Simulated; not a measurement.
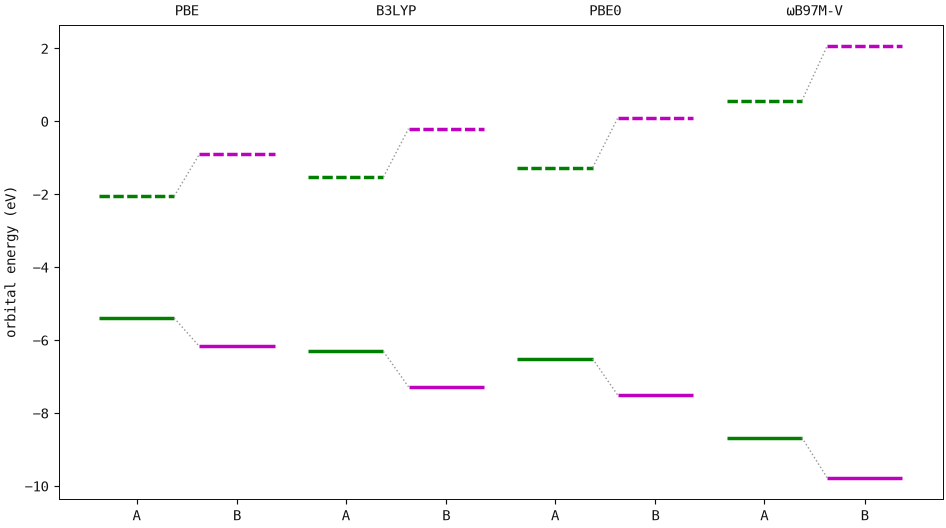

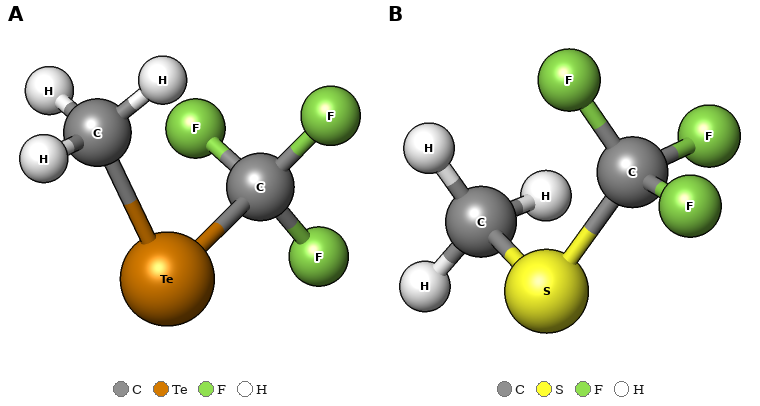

One change: A, C₂H₃F₃Te (SMILES C[Te]C(F)(F)F), becomes B, C₂H₃F₃S (SMILES CSC(F)(F)F). CH₃Te (bound through Te) on C is replaced by CH₃S (bound through S). HOMO (solid) and LUMO (dashed) computed in def2-TZVPP at PBE0-D4/def2-TZVP geometries, both minima by their frequencies, gas phase. Empty levels above zero depend strongly on the basis.

> What does the change do to HOMO and LUMO?

PBE: the HOMO falls by 0.78 eV, the LUMO rises by 1.15 eV, and the separation goes from 3.34 to 5.26 eV. B3LYP: the HOMO falls by 0.97 eV, the LUMO rises by 1.33 eV, and the separation goes from 4.78 to 7.08 eV. PBE0: the HOMO falls by 1.00 eV, the LUMO rises by 1.36 eV, and the separation goes from 5.24 to 7.60 eV. ωB97M-V: the HOMO falls by 1.10 eV, the LUMO rises by 1.49 eV, and the separation goes from 9.24 to 11.83 eV.

> Do the functionals agree on the effect?

They agree on the direction for both levels; the HOMO shift lies between −1.10 and −0.78 eV and the LUMO shift between 1.15 and 1.49 eV, while the separations themselves differ by up to 6.6 eV between functionals.

Known limits of this run: core potentials past krypton; spin-orbit coupling is left out, and with Te it can shift these values.
